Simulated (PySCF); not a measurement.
# AlNH2ClF (SMILES [NH2][Al]([F])[Cl]): MP2/aug-pc-1

What is the vertical ionisation energy of AlNH2ClF at MP2/aug-pc-1? Input form: a Python script.

Program for the calculation: PySCF 2.14.0.

### 1 The system as given

AlNH2ClF has 6 atoms, charge 0, and is taken as a singlet. As SMILES, `[NH2][Al]([F])[Cl]`. The coordinates come from a PBE0-D4/def2-TZVP relaxation.

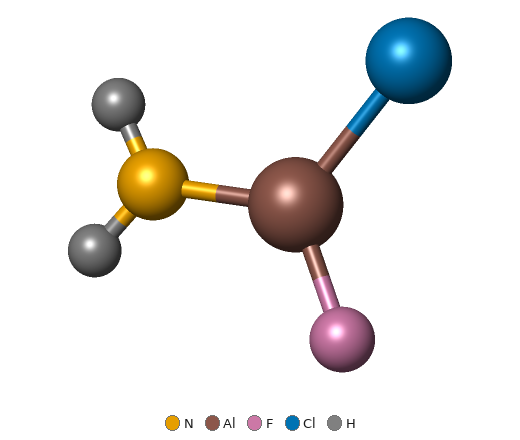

Viewed from a chosen angle; nitrogen amber, aluminium brown, fluorine pink, chlorine blue, hydrogen grey.

### 2 A single-point energy at MP2/aug-pc-1

job.py

```python
from pyscf import gto, scf, mp

mol = gto.M(
    atom='''
N   -0.112300   0.982600  -0.025800
Al   0.152500  -0.739100   0.092300
F    1.041800  -1.345500   1.331100
Cl  -0.641100  -2.049400  -1.313600
H    0.246300   1.661500   0.624800
H   -0.645100   1.426000  -0.754900
''',
    max_memory=1860,
    verbose=3,
    basis='aug-pc-1',
)

calc0 = scf.RHF(mol)
calc0.conv_tol = 1e-10
calc0.kernel()
if not calc0.converged:
    calc0 = calc0.newton().run(calc0.mo_coeff, calc0.mo_occ)

pt = mp.MP2(calc0, frozen=12).run()
energy = pt.e_tot
print(f'total energy: {energy:.8f} hartree')
```

On the command line:

```sh
$ OMP_NUM_THREADS=1 python job.py
```

Standard output:

```text
converged SCF energy = -856.620736171532
E(RMP2) = -857.197869608732  E_corr = -0.577133437199264
E(SCS-RMP2) = -857.179447748969  E_corr = -0.5587115774364
total energy: -857.19786961 hartree
```

Run time: 4.8 s. Hardware: 1 thread of Arm Neoverse V1, shared host; peak memory 0.37 GiB.

### 3 The doublet cation

start.xyz

```xyz
6
AlClFH2N
N     -0.112300     0.982600    -0.025800
Al     0.152500    -0.739100     0.092300
F      1.041800    -1.345500     1.331100
Cl    -0.641100    -2.049400    -1.313600
H      0.246300     1.661500     0.624800
H     -0.645100     1.426000    -0.754900
```

job.py

```python
from pyscf import gto, scf, mp

system = gto.M(
    atom='start.xyz',
    basis='aug-pc-1',
    spin=1,
    max_memory=1860,
    charge=1,
    verbose=3,
)

mf = scf.UHF(system)
mf.conv_tol = 1e-10
mf.kernel()
if not mf.converged:
    mf = mf.newton().run(mf.mo_coeff, mf.mo_occ)

pt = mp.MP2(mf, frozen=12).run()
e_tot = pt.e_tot
print(f'total energy: {e_tot:.8f} hartree')
```

On the command line:

```sh
$ OMP_NUM_THREADS=1 python job.py
```

Standard output:

```text
converged SCF energy = -856.278758654936  <S^2> = 0.75761987  2S+1 = 2.0076054
E(UMP2) = -856.804720915892  E_corr = -0.525962260956413
E(SCS-UMP2) = -856.789487084095  E_corr = -0.510728429159192
total energy: -856.80472092 hartree
```

It took 9 s on 1 thread of Arm Neoverse V1, shared host; peak memory 0.38 GiB.

### 4 Results

Level: MP2/aug-pc-1, 12 core orbitals frozen.

| quantity | value |
| --- | --- |
| singlet AlNH2ClF: total energy | -857.19787 Eh |
| singlet AlNH2ClF: dipole moment (Hartree–Fock density) | 2.46 D |
| singlet AlNH2ClF: HOMO energy (Hartree–Fock orbitals) | -11.60 eV |
| singlet AlNH2ClF: LUMO energy (Hartree–Fock orbitals) | 0.65 eV |
| singlet AlNH2ClF: HOMO–LUMO gap (Hartree–Fock orbitals) | 12.26 eV |
| singlet AlNH2ClF: correlation energy (12 core orbitals frozen) | -577.1 mEh |
| doublet cation: total energy | -856.80472 Eh |
| doublet cation: HOMO energy (Hartree–Fock orbitals) (highest over α and β) | -17.58 eV |
| doublet cation: LUMO energy (Hartree–Fock orbitals) (lowest over α and β) | -7.69 eV |
| doublet cation: correlation energy (12 core orbitals frozen) | -526.0 mEh |
| doublet cation: ⟨S²⟩ of the reference determinant | 0.758 |
| vertical ionisation energy (to the doublet cation) | 10.698 eV |

What this shows: The vertical ionisation energy comes to 10.70 eV (1032 kJ/mol). Mulliken charges (singlet AlNH2ClF) of the mean-field density run from -1.43 on N1 to +2.35 on Al2; in a basis this large or diffuse they mean little.
